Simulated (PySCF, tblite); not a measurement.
# C5H12BNS: geometry, infrared bands and NMR shifts

What infrared bands and NMR shifts should C5H12BNS (`CC#[N+][BH2-]SCCC`) show?

The runs use tblite 0.8.0 and PySCF 2.14.0, with density-fitted response routines of our own; the level of theory stands in each step. All values are computed, except where a source is named. Atoms are numbered from 0 throughout.

**1. The starting structure**

20 atoms, charge 0, multiplicity 1; geometry from: force field or distance geometry start.

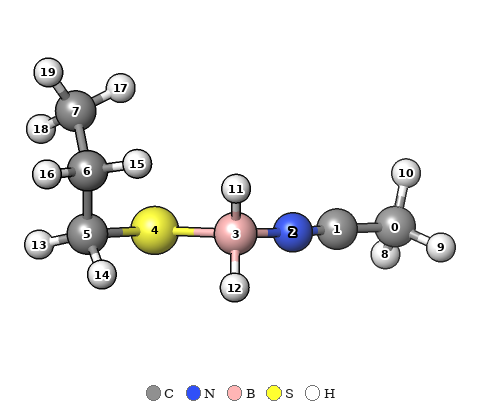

As it starts; carbon grey, nitrogen blue, boron pink, sulfur yellow, hydrogen white, atoms numbered; sticks join atoms by distance.

**2. Geometry optimisation with GFN2-xTB**

What the job is given:

```
{"job": {"kind": "relax", "xc": "GFN2-xTB", "basis": "xTB"}, "charge": 0, "multiplicity": 1}
C      4.496200     1.049700     0.115400
C      3.128200     0.514500     0.329900
N      2.069600     0.077000     0.539600
B      0.689300    -0.435000     0.787900
S     -0.125200    -0.802300    -0.880900
C     -1.793000    -1.453300    -0.483500
C     -2.643500    -0.365100     0.141900
C     -2.784100     0.772400    -0.849600
H      4.997400     0.569800    -0.735000
H      5.123200     0.909700     1.029500
H      4.413800     2.142700    -0.040300
H      0.001200     0.321300     1.390900
H      0.746200    -1.513600     1.370800
H     -2.258500    -1.921300    -1.348400
H     -1.630700    -2.192600     0.318900
H     -2.177800     0.033100     1.107700
H     -3.632100    -0.784300     0.372600
H     -2.028500     1.544400    -0.770000
H     -2.814600     0.297900    -1.859800
H     -3.782200     1.245700    -0.667800
```

Run with:

```sh
> OMP_NUM_THREADS=1 python probes_run.py task.json out
```

The driver reads the jobs from task.json and runs them one after another.

What it wrote:

```text
step      E/eV     max force
  0    -658.49874    1.942
  1    -658.69803    0.918
  2    -658.78320    2.346
  3    -658.81179    3.086
  4    -658.87462    0.529
  5    -658.90359    0.533
  6    -658.93227    0.707
  7    -658.94889    0.524
  8    -658.96311    0.226
  9    -658.97024    0.232
 10    -658.97598    0.232
 11    -658.98013    0.158
 12    -658.98330    0.136
 13    -658.98549    0.137
 14    -658.98732    0.147
 15    -658.98922    0.150
 16    -658.99125    0.095
 17    -658.99324    0.112
 18    -658.99530    0.125
 19    -658.99770    0.188
 20    -659.00069    0.194
 21    -659.00404    0.140
 22    -659.00709    0.120
 23    -659.00976    0.132
 24    -659.01242    0.168
 25    -659.01488    0.152
 26    -659.01689    0.108
 27    -659.01868    0.097
 28    -659.02058    0.137
 29    -659.02290    0.177
 30    -659.02561    0.178
 31    -659.02835    0.139
 32    -659.03104    0.147
 33    -659.03407    0.212
 34    -659.03707    0.185
 35    -659.03933    0.148
 36    -659.04043    0.114
 37    -659.04156    0.134
 38    -659.04246    0.078
 39    -659.04385    0.070
 40    -659.04443    0.072
 41    -659.04547    0.062
 42    -659.04632    0.066
 43    -659.04729    0.060
 44    -659.04802    0.062
 45    -659.04860    0.055
 46    -659.04921    0.048
 47    -659.05000    0.069
 48    -659.05090    0.076
 49    -659.05166    0.057
 50    -659.05215    0.056
 51    -659.05253    0.050
 52    -659.05292    0.058
 53    -659.05331    0.049
 54    -659.05364    0.034
 55    -659.05386    0.037
 56    -659.05407    0.037
 57    -659.05434    0.036
 58    -659.05459    0.035
 59    -659.05478    0.032
 60    -659.05491    0.026
 61    -659.05504    0.028
 62    -659.05521    0.031
 63    -659.05538    0.030
 64    -659.05551    0.027
 65    -659.05561    0.026
 66    -659.05570    0.024
 67    -659.05582    0.028
 68    -659.05598    0.031
 69    -659.05612    0.025
 70    -659.05624    0.025
 71    -659.05634    0.023
 72    -659.05645    0.023
 73    -659.05657    0.019
 74    -659.05666    0.023
 75    -659.05672    0.022
 76    -659.05677    0.017
 77    -659.05682    0.018
 78    -659.05688    0.017
 79    -659.05692    0.014
 80    -659.05695    0.011
 81    -659.05698    0.011
 82    -659.05701    0.014
 83    -659.05704    0.013
 84    -659.05708    0.013
 85    -659.05712    0.014
 86    -659.05718    0.023
 87    -659.05726    0.029
 88    -659.05733    0.025
 89    -659.05739    0.016
 90    -659.05745    0.017
 91    -659.05751    0.022
 92    -659.05759    0.023
 93    -659.05767    0.017
 94    -659.05774    0.018
 95    -659.05780    0.020
 96    -659.05787    0.024
 97    -659.05794    0.020
 98    -659.05802    0.021
 99    -659.05812    0.027
100    -659.05826    0.036
101    -659.05845    0.037
102    -659.05865    0.032
103    -659.05885    0.038
104    -659.05905    0.038
105    -659.05929    0.044
106    -659.05951    0.037
107    -659.05966    0.023
108    -659.05976    0.023
109    -659.05985    0.048
110    -659.05990    0.095
111    -659.06001    0.045
112    -659.06007    0.039
113    -659.06013    0.020
114    -659.06015    0.020
115    -659.06020    0.030
116    -659.06030    0.031
117    -659.06037    0.023
118    -659.06045    0.019
119    -659.06050    0.021
120    -659.06055    0.018
121    -659.06060    0.020
122    -659.06067    0.027
123    -659.06075    0.023
124    -659.06082    0.020
125    -659.06089    0.023
126    -659.06097    0.028
127    -659.06109    0.029
128    -659.06123    0.028
129    -659.06134    0.021
130    -659.06142    0.018
131    -659.06149    0.021
132    -659.06154    0.022
133    -659.06159    0.020
134    -659.06163    0.011
135    -659.06165    0.016
136    -659.06167    0.011
137    -659.06169    0.012
138    -659.06171    0.012
139    -659.06173    0.020
140    -659.06178    0.028
141    -659.06186    0.036
142    -659.06197    0.039
143    -659.06211    0.033
144    -659.06230    0.037
145    -659.06259    0.039
146    -659.06314    0.070
147    -659.06284    0.122
148    -659.06481    0.098
149    -659.06606    0.082
150    -659.06729    0.160
151    -659.06885    0.139
152    -659.07031    0.069
153    -659.07131    0.114
154    -659.07263    0.162
155    -659.07537    0.099
156    -659.07621    0.182
157    -659.07688    0.092
158    -659.07782    0.087
159    -659.07830    0.072
160    -659.07864    0.077
161    -659.07893    0.054
162    -659.07916    0.041
163    -659.07944    0.040
164    -659.07981    0.053
165    -659.08002    0.034
166    -659.08020    0.033
167    -659.08037    0.036
168    -659.08058    0.045
169    -659.08081    0.035
170    -659.08103    0.036
171    -659.08132    0.038
172    -659.08171    0.052
173    -659.08222    0.045
174    -659.08260    0.087
175    -659.08305    0.053
176    -659.08342    0.056
177    -659.08389    0.046
178    -659.08439    0.046
179    -659.08487    0.047
180    -659.08529    0.072
181    -659.08547    0.106
182    -659.08611    0.061
183    -659.08650    0.115
184    -659.08733    0.060
185    -659.08764    0.083
186    -659.08847    0.045
187    -659.08892    0.067
188    -659.08971    0.074
189    -659.09051    0.084
190    -659.09169    0.123
191    -659.09264    0.166
192    -659.09368    0.196
193    -659.09529    0.106
194    -659.09746    0.111
195    -659.09791    0.152
196    -659.09915    0.161
197    -659.10148    0.113
198    -659.10242    0.146
199    -659.10354    0.163
200    -659.10495    0.143
201    -659.10624    0.223
202    -659.10779    0.169
203    -659.10951    0.197
204    -659.11245    0.152
205    -659.11378    0.165
206    -659.11554    0.128
207    -659.11643    0.141
208    -659.10998    0.682
209    -659.11783    0.096
210    -659.11840    0.055
211    -659.11934    0.143
212    -659.11991    0.096
213    -659.12039    0.084
214    -659.12097    0.090
215    -659.12137    0.072
216    -659.12168    0.060
217    -659.12203    0.039
218    -659.12237    0.042
219    -659.12273    0.046
220    -659.12304    0.036
221    -659.12329    0.034
222    -659.12350    0.032
223    -659.12369    0.032
224    -659.12386    0.026
225    -659.12400    0.040
226    -659.12412    0.043
227    -659.12422    0.036
228    -659.12433    0.026
229    -659.12443    0.023
230    -659.12450    0.019
231    -659.12456    0.028
232    -659.12462    0.028
233    -659.12467    0.027
234    -659.12472    0.021
235    -659.12476    0.021
236    -659.12480    0.021
237    -659.12487    0.023
238    -659.12495    0.028
239    -659.12504    0.027
240    -659.12513    0.021
241    -659.12523    0.022
242    -659.12535    0.021
243    -659.12549    0.021
244    -659.12562    0.020
245    -659.12572    0.031
246    -659.12583    0.044
247    -659.12597    0.054
248    -659.12614    0.061
249    -659.12632    0.066
250    -659.12653    0.060
251    -659.12675    0.040
252    -659.12699    0.035
253    -659.12719    0.030
254    -659.12733    0.028
255    -659.12741    0.027
256    -659.12747    0.024
257    -659.12754    0.023
258    -659.12767    0.034
259    -659.12776    0.041
260    -659.12788    0.036
261    -659.12796    0.027
262    -659.12802    0.020
263    -659.12806    0.020
264    -659.12808    0.017
265    -659.12810    0.010
```

Relaxation path: (not every step is listed)

| step | energy from step 0 (eV) | largest force (eV/Å) |
| --- | --- | --- |
| 0 | 0.0000 | 1.9423 |
| 1 | -0.1993 | 0.9176 |
| 2 | -0.2845 | 2.3460 |
| 3 | -0.3130 | 3.0855 |
| 4 | -0.3759 | 0.5288 |
| 5 | -0.4049 | 0.5329 |
| 6 | -0.4335 | 0.7067 |
| 7 | -0.4502 | 0.5243 |
| 8 | -0.4644 | 0.2264 |
| 33 | -0.5353 | 0.2122 |
| 58 | -0.5558 | 0.0353 |
| 83 | -0.5583 | 0.0135 |
| 108 | -0.5610 | 0.0233 |
| 133 | -0.5629 | 0.0196 |
| 158 | -0.5791 | 0.0868 |
| 183 | -0.5878 | 0.1154 |
| 208 | -0.6112 | 0.6820 |
| 233 | -0.6259 | 0.0267 |
| 258 | -0.6289 | 0.0336 |
| 260 | -0.6291 | 0.0361 |
| 261 | -0.6292 | 0.0274 |
| 262 | -0.6293 | 0.0195 |
| 263 | -0.6293 | 0.0201 |
| 264 | -0.6293 | 0.0168 |
| 265 | -0.6294 | 0.0099 |

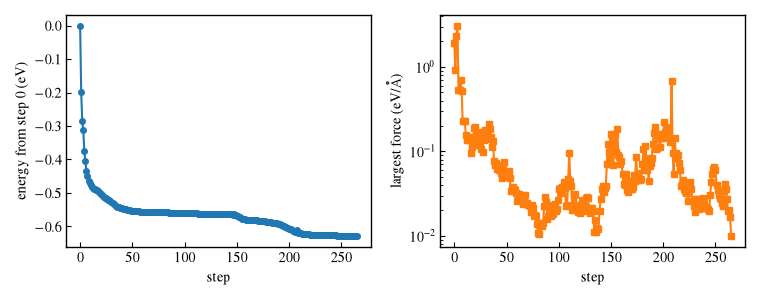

Energy and force, step by step.

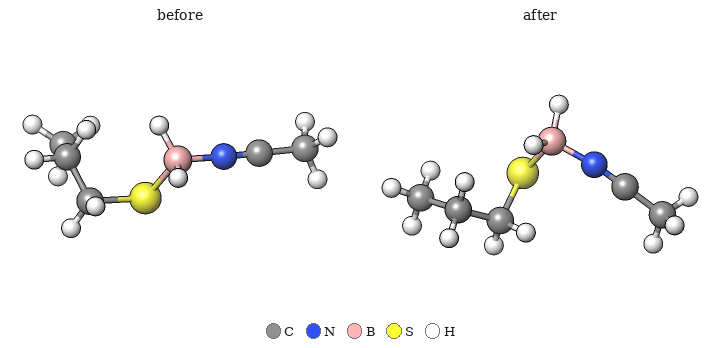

The geometry before (left) and after (right).

Close pairs (by a distance rule), those that changed most:

| bond | before (Å) | after (Å) | change (Å) |
| --- | --- | --- | --- |
| C0–C1 | 1.485 | 1.428 | -0.057 |
| C6–H15 | 1.144 | 1.092 | -0.051 |
| B3–H12 | 1.227 | 1.184 | -0.043 |
| C7–H19 | 1.119 | 1.088 | -0.032 |
| B3–S4 | 1.893 | 1.922 | +0.029 |
| C7–H18 | 1.117 | 1.088 | -0.028 |
| C0–H9 | 1.117 | 1.090 | -0.027 |
| N2–B3 | 1.493 | 1.476 | -0.017 |

The end geometry stands in the next job.

**3. Harmonic vibrations with GFN2-xTB**

What the job is given:

```
{"job": {"kind": "ir", "xc": "GFN2-xTB", "basis": "xTB"}, "charge": 0, "multiplicity": 1}
C      4.040721    -0.142403     0.025164
C      2.806357     0.350194     0.547496
N      1.800038     0.752444     0.937068
B      0.434131     1.256047     1.177653
S     -0.297753     1.213509    -0.599269
C     -0.814382    -0.537731    -0.749894
C     -2.133178    -0.828739    -0.047616
C     -3.295276    -0.094466    -0.702092
H      3.880576    -0.536314    -0.979623
H      4.428010    -0.934572     0.666458
H      4.766472     0.669752    -0.021697
H      0.516079     2.376549     1.546468
H     -0.117996     0.506364     1.908853
H     -0.901691    -0.723906    -1.820689
H     -0.010311    -1.156343    -0.346946
H     -2.054448    -0.525496     0.998860
H     -2.312424    -1.908249    -0.072127
H     -3.085423     0.972452    -0.727491
H     -3.438459    -0.440214    -1.724066
H     -4.216190    -0.258199    -0.146728
```

What it wrote:

```text
mode    cm-1     km/mol
  1      22.3      2.45
  2      26.9      1.45
  3      45.1      1.68
  4      84.5      5.25
  5     120.8      1.90
  6     150.0      2.59
  7     191.6      0.97
  8     222.9      0.71
  9     279.1      4.44
 10     310.1      0.63
 11     336.2      0.50
 12     366.3     16.88
 13     412.3      0.92
 14     562.1      4.93
 15     670.8      6.28
 16     692.9      1.40
 17     743.5      5.64
 18     819.1     10.35
 19     867.0      1.66
 20     913.6     12.59
 21     940.0      4.12
 22     971.4     69.88
 23     997.8      7.55
 24    1002.7      8.58
 25    1053.7      4.16
 26    1065.6     14.78
 27    1070.9    145.20
 28    1112.8      1.21
 29    1148.3     29.10
 30    1202.0      0.81
 31    1239.9      3.50
 32    1274.2     22.43
 33    1341.5      0.95
 34    1366.8     29.37
 35    1408.2     15.56
 36    1409.6     15.80
 37    1412.7      8.64
 38    1452.5      0.34
 39    1483.8      1.45
 40    1498.1      3.68
 41    1503.3      2.04
 42    2365.9     78.00
 43    2506.2    116.30
 44    2532.9    107.60
 45    2940.5     53.24
 46    2953.7     34.32
 47    2977.2      6.16
 48    2987.7     31.11
 49    2995.3      0.15
 50    3004.9      1.32
 51    3009.8      0.28
 52    3026.9     49.31
 53    3031.8     51.60
 54    3040.6     20.80
```

Which atoms move in the most intense modes:

| cm⁻¹ | km/mol | atoms |
| --- | --- | --- |
| 971 | 69.9 | H12 39 %, H11 29 %, B3 14 % |
| 1071 | 145.2 | N2 32 %, C0 26 %, C1 15 % |
| 2366 | 78.0 | C1 59 %, N2 39 % |
| 2506 | 116.3 | H12 90 % |
| 2533 | 107.6 | H11 90 % |
| 2940 | 53.2 | H16 85 % |
| 3027 | 49.3 | H18 80 % |
| 3032 | 51.6 | H19 83 % |

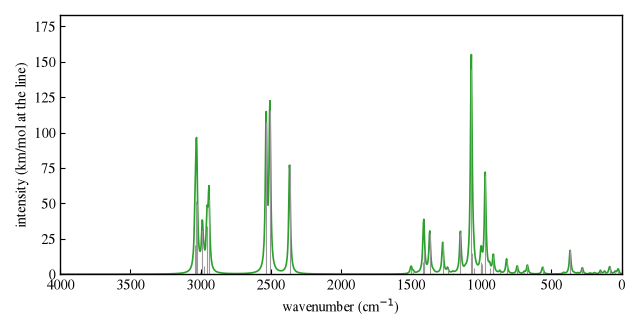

The infrared spectrum from these modes, unscaled. Lines are broadened to a width of 14 cm⁻¹ (Lorentzian).

**4. Nuclear shieldings: PBE0/pcSseg-1**

The job, as its differences from that of step 3:

```diff
@@ -1,2 +1,2 @@
-{"job": {"kind": "ir", "xc": "GFN2-xTB", "basis": "xTB"}, "charge": 0, "multiplicity": 1}
+{"job": {"kind": "nmr", "xc": "PBE0", "basis": "pcSseg-1"}, "charge": 0, "multiplicity": 1}
 C      4.040721    -0.142403     0.025164
```

With the program's defaults for keys left out, this is: GIAO PBE0/pcSseg-1 NMR shielding, non-relativistic, gas phase.

What it wrote:

```text
coarse grid: 16648 points
cycle   1  E = -674.8752565097  dE =  8.480e-01  |g| = 5.272e-01  |ddm| = 3.846e+00
cycle   2  E = -674.7091615619  dE =  1.661e-01  |g| = 1.014e+00  |ddm| = 1.548e+00
cycle   3  E = -674.9577796388  dE = -2.486e-01  |g| = 1.756e-01  |ddm| = 9.110e-01
cycle   4  E = -674.9638382068  dE = -6.059e-03  |g| = 6.681e-02  |ddm| = 1.558e-01
cycle   5  E = -674.9647519808  dE = -9.138e-04  |g| = 1.367e-02  |ddm| = 5.618e-02
cycle   6  E = -674.9648041982  dE = -5.222e-05  |g| = 3.431e-03  |ddm| = 1.930e-02
cycle   7  E = -674.9648074820  dE = -3.284e-06  |g| = 7.670e-04  |ddm| = 4.912e-03
final grid: 154456 points
cycle   8  E = -675.0125932703  dE = -4.840e-05  |g| = 1.004e-02  |ddm| = 3.446e-02
cycle   9  E = -675.0125820199  dE =  1.125e-05  |g| = 1.208e-02  |ddm| = 2.000e-02
cycle  10  E = -675.0126189911  dE = -3.697e-05  |g| = 1.715e-03  |ddm| = 1.207e-02
cycle  11  E = -675.0126195884  dE = -5.973e-07  |g| = 5.835e-04  |ddm| = 1.374e-03
cycle  12  E = -675.0126196574  dE = -6.907e-08  |g| = 1.815e-04  |ddm| = 5.906e-04
cycle  13  E = -675.0126196653  dE = -7.853e-09  |g| = 3.982e-05  |ddm| = 1.894e-04
cycle  14  E = -675.0126196657  dE = -3.977e-10  |g| = 1.039e-05  |ddm| = 5.534e-05
converged SCF energy = -675.0126196657

GIAO shielding tensors (ppm)
atom      isotropic    diamagn.    paramagn.     s11        s22        s33       span
  0 C      184.110     249.382     -65.272    174.617    177.391    200.321     25.704
  1 C       64.122     274.000    -209.878    -23.430    -10.986    226.782    250.213
  2 N       32.029     333.593    -301.564   -143.523   -102.602    342.212    485.735
  3 B      130.435     193.617     -63.183    119.441    130.536    141.328     21.886
  4 S      537.307    1060.853    -523.546    440.919    510.440    660.561    219.642
  5 C      148.718     253.127    -104.410    136.931    148.478    160.744     23.813
  6 C      161.045     248.806     -87.761    150.892    159.812    172.432     21.540
  7 C      172.807     246.313     -73.506    158.240    172.791    187.389     29.150
  8 H       29.157      30.332      -1.175     24.099     28.003     35.367     11.268
  9 H       29.306      26.250       3.056     24.420     26.901     36.598     12.179
 10 H       29.231      24.207       5.024     24.270     26.876     36.548     12.278
 11 H       29.403      30.324      -0.921     24.722     29.507     33.980      9.259
 12 H       29.329      32.214      -2.885     25.215     30.514     32.257      7.042
 13 H       29.661      34.760      -5.100     24.209     28.658     36.114     11.905
 14 H       29.155      36.572      -7.418     22.463     30.088     34.912     12.449
 15 H       30.082      32.659      -2.576     24.827     30.435     34.985     10.158
 16 H       30.186      31.490      -1.304     24.690     28.595     37.272     12.582
 17 H       29.584      30.261      -0.676     23.664     31.510     33.578      9.914
 18 H       31.282      29.238       2.044     27.098     28.638     38.110     11.012
 19 H       30.825      27.421       3.404     26.074     27.931     38.470     12.396
```

Run time: 75 s. Hardware: 1 thread of Arm Neoverse N1, shared host; peak memory 1 GiB.

The references, computed at this level on geometries of the same kind, shield at (ppm): ¹H TMS 31.72, ¹³C TMS 186.9, ¹⁵N NH3 267.7, ¹¹B BF3·OEt2 100.1, ³³S CS2 504. Their shielding less the atom's gives the shift. The references are single molecules in the gas phase, so shifts against H2O, NH3, PH3, H3PO4 or CFCl3 are not on the usual liquid scales and can be off by tens of ppm. Atoms listed in one row are averaged.

| atoms | environment | σ (ppm) | δ (ppm) | δ scaled to CDCl3 |
| --- | --- | --- | --- | --- |
| C1 | nitrilium-type carbon | 64.1 | 122.8 | 117.9 |
| C5 | sp3 CH2 bonded to S | 148.7 | 38.2 | 31.0 |
| C6 | sp3 CH2 | 161.0 | 25.9 | 23.3 |
| C7 | methyl carbon | 172.8 | 14.1 | 11.9 |
| C0 | methyl carbon α to a nitrile | 184.1 | 2.8 | 0.8 |
| H8, H9, H10 | hydrogen on a methyl carbon α to a nitrile | 29.23 | 2.49 | 2.45 |
| H11, H12 | hydrogen on a boron bonded to N, S | 29.37 | 2.35 | – |
| H13, H14 | hydrogen on an sp3 CH2 bonded to S | 29.41 | 2.31 | 2.28 |
| H15, H16 | hydrogen on an sp3 CH2 | 30.13 | 1.58 | 1.60 |
| H17, H18, H19 | hydrogen on a methyl carbon | 30.56 | 1.15 | 1.19 |
| N2 | donor nitrogen of a Lewis adduct | 32.0 | 235.7 | – |
| B3 | boron bonded to N, S, 2 H | 130.4 | -30.4 | – |
| S4 | sulfur bonded to C, B | 537 | -34 | – |

The scaled column applies a straight-line fit of computed shieldings to shifts measured in CDCl3, with any fitted terms for Cl, Br or S neighbours (root-mean-square error 0.16 ppm for H, 1.9 ppm for C).

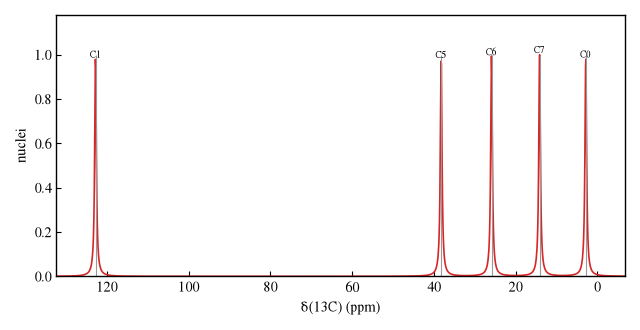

¹³C lines at the computed shifts, without couplings. Lines are broadened to a width of 0.48 ppm (Lorentzian).

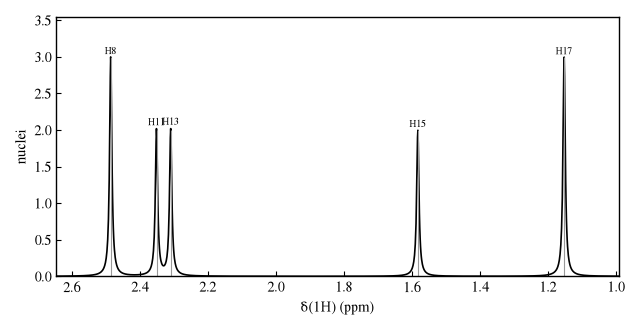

¹H lines at the computed shifts, without couplings. Lines are broadened to a width of 0.01 ppm (Lorentzian).

Charges from the same density, by scheme (e):

| atoms | Mulliken | IAO | Hirshfeld | ESP fit |
| --- | --- | --- | --- | --- |
| C0 | -0.19 | -0.46 | -0.06 | -0.55 |
| C1 | 0.20 | 0.23 | 0.18 | 0.45 |
| N2 | -0.29 | 0.02 | -0.01 | -0.20 |
| B3 | 0.00 | -0.32 | -0.05 | 0.08 |
| S4 | -0.24 | -0.07 | -0.11 | -0.34 |
| C5 | -0.34 | -0.33 | -0.08 | -0.30 |
| C6 | -0.24 | -0.25 | -0.07 | 0.24 |
| C7 | -0.28 | -0.42 | -0.13 | -0.20 |

IAO charges:

C0 -0.46; C1 0.23; N2 0.02; B3 -0.32; S4 -0.07; C5 -0.33; C6 -0.25; C7 -0.42; H8 0.20; H9 0.20; H10 0.20; H11 0.02; H12 0.01; H13 0.14; H14 0.13; H15 0.14; H16 0.13; H17 0.15; H18 0.13; H19 0.14

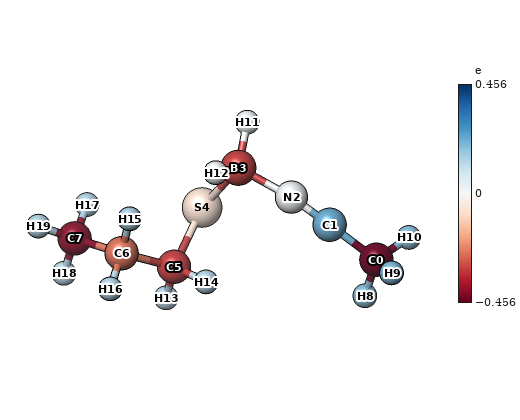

IAO charges, as colours on the atoms.

Mayer bond orders: C0–C1 1.06, C1–N2 2.60, N2–B3 0.72, B3–S4 0.86, S4–C5 1.02, C5–C6 1.01, C6–C7 1.05.

**5. Summary of results**

| quantity | value |
| --- | --- |
| strongest single infrared mode (GFN2-xTB) | 1071 cm⁻¹, 145 km/mol |
| zero-point energy (GFN2-xTB) | 101.7 kcal/mol |
| ¹³C shifts against TMS (PBE0/pcSseg-1) | 122.8, 38.2, 25.9, 14.1, 2.8 ppm |
| ¹H shifts against TMS (PBE0/pcSseg-1, means over atoms taken as alike) | 2.49, 2.35, 2.31, 1.58, 1.15 ppm |
| ¹⁵N shifts against NH3 (PBE0/pcSseg-1) | 235.7 ppm |
| ¹¹B shifts against BF3·OEt2 (PBE0/pcSseg-1) | -30.4 ppm |
| ³³S shifts against CS2 (PBE0/pcSseg-1) | -34 ppm |

Over 265 steps the energy fell by 0.629 eV; of the close pairs, C0–C1 changed most, 1.485 to 1.428 Å. All 54 modes are real, so the xTB geometry is a minimum. The strongest single mode, at 1071 cm⁻¹, is carried by N2, C0, C1. GFN2-xTB is a fitted tight-binding method: band positions and strengths are rough. Its intensities can rank the bands wrongly. At PBE0/pcSseg-1: The largest span, 486 ppm, is at N2, where the paramagnetic term is -302 ppm.
